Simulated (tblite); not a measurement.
# Geometry relaxation, with input and output: C8H25AlN2 (part 1 of 2)

The run: geometry relaxation of C8H25AlN2 (bis(dimethylethylamine) alane). Method and program: GFN2-xTB geometry optimisation, gas phase (tblite 0.8.0).

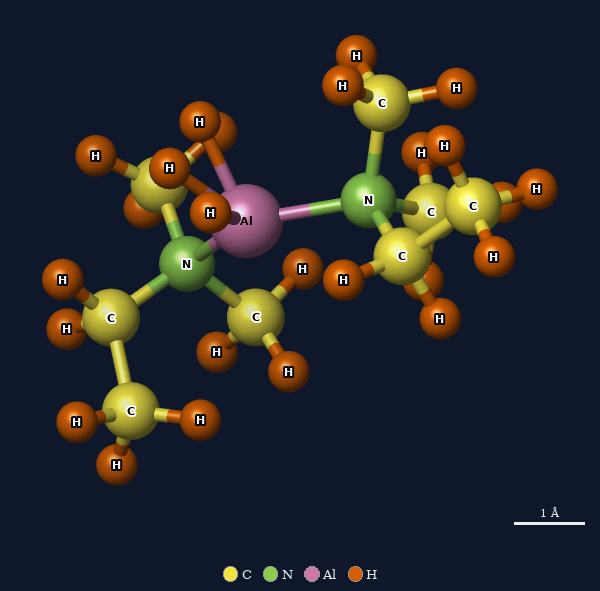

Fig. 1: The starting structure (ball-and-stick view, seen at a tilt). Sticks mark near contacts. Bond lengths as drawn: Al–H 1.57 to 1.59 Å, Al–N 1.85 to 1.90 Å, C–C 1.49 to 1.52 Å, C–H 1.09 to 1.13 Å and C–N 1.41 to 1.47 Å.

**Input file**
```
{"job": {"kind": "relax", "xc": "GFN2-xTB", "basis": "xTB"}, "charge": 0, "multiplicity": 1}
C      2.864700     1.640600    -0.541300
C      2.880500     0.319100     0.142400
N      1.877400    -0.612900    -0.207500
C      2.140900    -1.919200     0.293000
C      1.604000    -0.641500    -1.624400
Al     0.280100     0.015200     0.617600
N     -1.500600     0.003300     0.117800
C     -2.314900    -0.700300     1.124900
C     -1.720100    -0.747000    -1.110500
C     -2.087900     1.295700    -0.044900
C     -3.557000     1.331700     0.352000
H      3.235400     2.374900     0.229500
H      1.886400     1.961400    -0.923400
H      3.629500     1.647000    -1.362000
H      2.989500     0.471400     1.251400
H      3.858200    -0.165100    -0.139500
H      2.583000    -1.836900     1.297000
H      1.205900    -2.539200     0.301000
H      2.871300    -2.391100    -0.377200
H      0.999800    -1.532100    -1.834100
H      2.597700    -0.839400    -2.113700
H      1.215900     0.299200    -2.033300
H      0.277600    -0.813800     1.975400
H      0.603100     0.144900     2.153100
H      0.048700     1.016300     1.808100
H     -2.315300    -0.187400     2.108300
H     -1.899000    -1.726400     1.295900
H     -3.347300    -0.835700     0.751600
H     -2.817400    -0.600200    -1.328100
H     -1.604600    -1.845200    -0.914400
H     -1.098500    -0.366900    -1.935200
H     -2.080200     1.614700    -1.121400
H     -1.509200     2.023800     0.534000
H     -3.895200     2.370800     0.167300
H     -4.186800     0.701000    -0.304700
H     -3.726300     1.105500     1.403100
```

The first line tells a small driver script what to run in tblite; the rest is the geometry in Å.

Machine: 1 CPU thread, shared host.

Launched with:
```bash
OMP_NUM_THREADS=1 python <driver script> task.json out
```

**Log**
```
step      E/eV     max force
  0    -994.38223    3.387
  1    -995.29365    2.589
  2    -996.16980    1.643
  3    -996.69015    1.651
  4    -997.28416    2.990
  5    -997.80529    3.905
  6    -998.37510    3.972
  7    -998.99078    3.219
  8    -999.77692    1.997
  9   -1000.37759    1.622
 10   -1000.79753    1.608
 11   -1000.94685    1.501
 12   -1001.08638    0.568
 13   -1001.16004    0.460
 14   -1001.21365    0.813
 15   -1001.28050    0.994
 16   -1001.34408    0.757
 17   -1001.39180    0.428
 18   -1001.42722    0.390
 19   -1001.46306    0.629
 20   -1001.49647    0.586
 21   -1001.52598    0.418
 22   -1001.55318    0.487
 23   -1001.58329    0.499
 24   -1001.61752    0.462
 25   -1001.65166    0.373
 26   -1001.68246    0.276
 27   -1001.71347    0.379
 28   -1001.74803    0.498
 29   -1001.78499    0.472
 30   -1001.82235    0.366
 31   -1001.85702    0.361
 32   -1001.88961    0.354
 33   -1001.92107    0.391
 34   -1001.94855    0.319
 35   -1001.97160    0.325
 36   -1001.99394    0.359
 37   -1002.01852    0.357
 38   -1002.04449    0.385
 39   -1002.06831    0.390
 40   -1002.08917    0.366
 41   -1002.11064    0.302
 42   -1002.13331    0.309
 43   -1002.15343    0.349
 44   -1002.17324    0.381
 45   -1002.19523    0.334
 46   -1002.22900    0.295
 47   -1002.25329    0.296
 48   -1002.27922    0.292
 49   -1002.29467    0.245
 50   -1002.30795    0.189
 51   -1002.32125    0.193
 52   -1002.33488    0.236
 53   -1002.34705    0.228
 54   -1002.35828    0.266
 55   -1002.37080    0.265
 56   -1002.38481    0.202
 57   -1002.39717    0.216
 58   -1002.40580    0.185
 59   -1002.41352    0.172
 60   -1002.42181    0.151
 61   -1002.43029    0.190
 62   -1002.43826    0.203
 63   -1002.44713    0.213
 64   -1002.45903    0.259
 65   -1002.47466    0.260
 66   -1002.49226    0.257
 67   -1002.51048    0.321
 68   -1002.53171    0.363
 69   -1002.55856    0.350
 70   -1002.58586    0.320
 71   -1002.60986    0.292
 72   -1002.62867    0.251
 73   -1002.64545    0.196
 74   -1002.66165    0.203
 75   -1002.67496    0.179
 76   -1002.68507    0.165
 77   -1002.69525    0.185
 78   -1002.70626    0.182
 79   -1002.71715    0.165
 80   -1002.72446    0.147
 81   -1002.73098    0.170
 82   -1002.73842    0.156
 83   -1002.75092    0.181
 84   -1002.76123    0.163
 85   -1002.76955    0.148
 86   -1002.77701    0.153
 87   -1002.78435    0.147
 88   -1002.79128    0.162
 89   -1002.79629    0.106
 90   -1002.80046    0.118
 91   -1002.80443    0.139
 92   -1002.80975    0.125
 93   -1002.81544    0.133
 94   -1002.82117    0.135
 95   -1002.82714    0.157
 96   -1002.83356    0.172
 97   -1002.83977    0.162
 98   -1002.84542    0.131
 99   -1002.85083    0.139
100   -1002.85611    0.113
101   -1002.86089    0.150
102   -1002.86496    0.123
103   -1002.86882    0.133
104   -1002.87279    0.106
105   -1002.87593    0.087
106   -1002.87830    0.090
107   -1002.88052    0.095
108   -1002.88341    0.110
109   -1002.88670    0.113
110   -1002.88985    0.100
111   -1002.89241    0.094
112   -1002.89535    0.086
113   -1002.89878    0.102
114   -1002.90242    0.082
115   -1002.90532    0.108
116   -1002.90797    0.117
117   -1002.91084    0.113
118   -1002.91387    0.110
119   -1002.91612    0.094
120   -1002.91741    0.086
121   -1002.91844    0.060
122   -1002.91949    0.045
123   -1002.92058    0.052
124   -1002.92138    0.059
125   -1002.92219    0.053
126   -1002.92296    0.050
127   -1002.92370    0.043
128   -1002.92431    0.041
129   -1002.92486    0.037
130   -1002.92548    0.045
131   -1002.92621    0.046
132   -1002.92697    0.056
133   -1002.92763    0.060
134   -1002.92822    0.060
135   -1002.92883    0.057
136   -1002.92948    0.051
137   -1002.93012    0.043
138   -1002.93069    0.049
139   -1002.93115    0.042
140   -1002.93154    0.033
141   -1002.93184    0.033
142   -1002.93207    0.032
143   -1002.93227    0.025
144   -1002.93248    0.026
145   -1002.93267    0.025
146   -1002.93287    0.029
147   -1002.93307    0.029
148   -1002.93330    0.027
149   -1002.93351    0.032
150   -1002.93368    0.029
151   -1002.93381    0.024
152   -1002.93393    0.020
153   -1002.93404    0.019
154   -1002.93414    0.015
155   -1002.93424    0.018
156   -1002.93434    0.016
157   -1002.93442    0.016
158   -1002.93448    0.013
159   -1002.93454    0.015
160   -1002.93462    0.023
161   -1002.93471    0.029
162   -1002.93481    0.027
163   -1002.93491    0.021
164   -1002.93501    0.020
165   -1002.93513    0.021
166   -1002.93523    0.024
167   -1002.93531    0.017
168   -1002.93536    0.014
169   -1002.93540    0.012
170   -1002.93545    0.013
171   -1002.93549    0.014
172   -1002.93554    0.015
173   -1002.93559    0.015
174   -1002.93565    0.017
175   -1002.93570    0.016
176   -1002.93576    0.016
177   -1002.93582    0.017
178   -1002.93590    0.023
179   -1002.93597    0.023
180   -1002.93601    0.013
181   -1002.93604    0.010
```

**Trajectory as extended XYZ (Å, eV, eV/Å), 6 of the 182 frames kept, from step=0 to step=181**
```
36
Properties=species:S:1:pos:R:3:forces:R:3 step=0 energy=-994.38223
C     2.8647    1.6406   -0.5413    1.4610   1.8240  -0.2210
C     2.8805    0.3191    0.1424    2.2600  -0.7760   0.6960
N     1.8774   -0.6129   -0.2075   -0.4710   0.2960   0.0790
C     2.1409   -1.9192    0.2930    1.6750  -0.7710  -0.2880
C     1.6040   -0.6415   -1.6244    1.7690  -0.8040  -0.6730
Al    0.2801    0.0152    0.6176   -1.7830  -0.3710  -1.4760
N    -1.5006    0.0033    0.1178   -3.1970  -1.1060  -0.1750
C    -2.3149   -0.7003    1.1249    0.0190  -0.9630   0.5270
C    -1.7201   -0.7470   -1.1105   -1.3840  -0.3670  -0.0840
C    -2.0879    1.2957   -0.0449   -1.0170   0.9810  -0.9490
C    -3.5570    1.3317    0.3520   -0.8010   1.4450  -0.5180
H     3.2354    2.3749    0.2295   -0.5420  -0.3710  -1.0080
H     1.8864    1.9614   -0.9234    0.2340  -0.1280   0.4020
H     3.6295    1.6470   -1.3620   -0.7360   0.1250   0.4170
H     2.9895    0.4714    1.2514   -0.8620  -0.4080  -0.8180
H     3.8582   -0.1651   -0.1395   -0.0780   0.1870   0.2270
H     2.5830   -1.8369    1.2970   -0.4120  -0.1620  -0.3100
H     1.2059   -2.5392    0.3010    0.0710   0.5320   0.2590
H     2.8713   -2.3911   -0.3772    0.2000  -0.2900   0.1420
H     0.9998   -1.5321   -1.8341   -0.2670   0.4710  -0.0060
H     2.5977   -0.8394   -2.1137   -0.5120   0.1810  -0.1710
H     1.2159    0.2992   -2.0333   -0.1970  -0.3580   0.3700
H     0.2776   -0.8138    1.9754    0.4870  -2.5660   0.2980
H     0.6031    0.1449    2.1531    0.6240   0.3540   3.2630
H     0.0487    1.0163    1.8081    0.4070   2.6580  -0.3100
H    -2.3153   -0.1874    2.1083    0.2490  -0.2310  -0.8060
H    -1.8990   -1.7264    1.2959    0.1990   0.6900  -0.1450
H    -3.3473   -0.8357    0.7516    0.6020  -0.1660   0.4560
H    -2.8174   -0.6002   -1.3281    0.9020  -0.2960  -0.5150
H    -1.6046   -1.8452   -0.9144    0.4620   0.8190  -0.2780
H    -1.0985   -0.3669   -1.9352   -0.2790  -0.2640   0.4040
H    -2.0802    1.6147   -1.1214    0.4270  -0.2150   0.7360
H    -1.5092    2.0238    0.5340    0.3540  -0.0900   0.1630
H    -3.8952    2.3708    0.1673   -0.0040  -0.3610   0.1700
H    -4.1868    0.7010   -0.3047    0.2730   0.2640   0.4570
H    -3.7263    1.1055    1.4031   -0.1320   0.2380  -0.3140
36
Properties=species:S:1:pos:R:3:forces:R:3 step=36 energy=-1001.99394
C     2.9757    1.6862   -0.5029    0.0390  -0.0800   0.0150
C     3.0895    0.3489    0.2088   -0.0510  -0.0350   0.0280
N     2.0460   -0.6253   -0.1294    0.1090  -0.0480  -0.1050
C     2.4699   -1.9484    0.2932    0.0530   0.0480   0.0500
C     1.7115   -0.6259   -1.5391   -0.0230  -0.0350  -0.0690
Al    0.3906   -0.1587    1.0366    0.0070  -0.0500   0.0110
N    -1.8472   -0.0619    0.2550   -0.1660   0.0740  -0.0630
C    -2.6153   -0.7707    1.2711    0.1230   0.0290  -0.0340
C    -1.8984   -0.7857   -1.0102   -0.0400  -0.0020   0.0600
C    -2.2682    1.3404    0.0860   -0.1140  -0.1380   0.1190
C    -3.7773    1.5775    0.2059    0.1600   0.0260  -0.0690
H     3.6004    2.3944    0.0290    0.1300   0.1230  -0.1080
H     1.9528    2.0453   -0.4629    0.0810  -0.0080  -0.0070
H     3.3028    1.6074   -1.5356    0.0370   0.1240  -0.0460
H     2.9941    0.5357    1.2788   -0.0530  -0.0810   0.1080
H     4.0850   -0.0778    0.0325    0.0420  -0.0560  -0.1260
H     2.5606   -1.9350    1.3773    0.0070  -0.0270   0.0830
H     1.7178   -2.6895    0.0293   -0.0120   0.1020  -0.0010
H     3.4253   -2.2487   -0.1479    0.0760   0.0730  -0.0520
H     0.9620   -1.3923   -1.7207   -0.0100  -0.0890   0.0450
H     2.5770   -0.8236   -2.1744    0.1400  -0.0190  -0.0530
H     1.2707    0.3304   -1.8083    0.0350   0.0100   0.0160
H    -0.0928   -1.6655    1.0104    0.0440   0.0150  -0.0920
H     1.2065    0.0818    2.3811   -0.3150  -0.0230   0.0720
H     0.2640    1.2087    0.2668   -0.0050  -0.0170  -0.0310
H    -2.4455   -0.3011    2.2383   -0.0480   0.1160  -0.0060
H    -2.2162   -1.7777    1.3363    0.0250  -0.1030   0.0400
H    -3.6929   -0.8423    1.0743    0.1400   0.1020  -0.1010
H    -2.9156   -0.9375   -1.3896   -0.0700   0.1250   0.0530
H    -1.4504   -1.7685   -0.8643    0.0350   0.0380   0.0330
H    -1.3126   -0.2458   -1.7553   -0.0730  -0.0480   0.0800
H    -1.9178    1.6791   -0.9015   -0.0700  -0.0860   0.3410
H    -1.7445    1.9355    0.8487   -0.1270  -0.1290  -0.1080
H    -3.9980    2.6029   -0.0849   -0.0190  -0.0420   0.0160
H    -4.3188    0.9063   -0.4650   -0.0240   0.1210   0.1880
H    -4.1011    1.4377    1.2403   -0.0610  -0.0100  -0.2870
```

Run time: the GFN2-xTB geometry optimisation behind this (36 atoms in its input) took 3.1 s of wall time on one thread of Arm Neoverse V1, with a peak memory of 0.19 GiB. The machine was shared with other jobs.
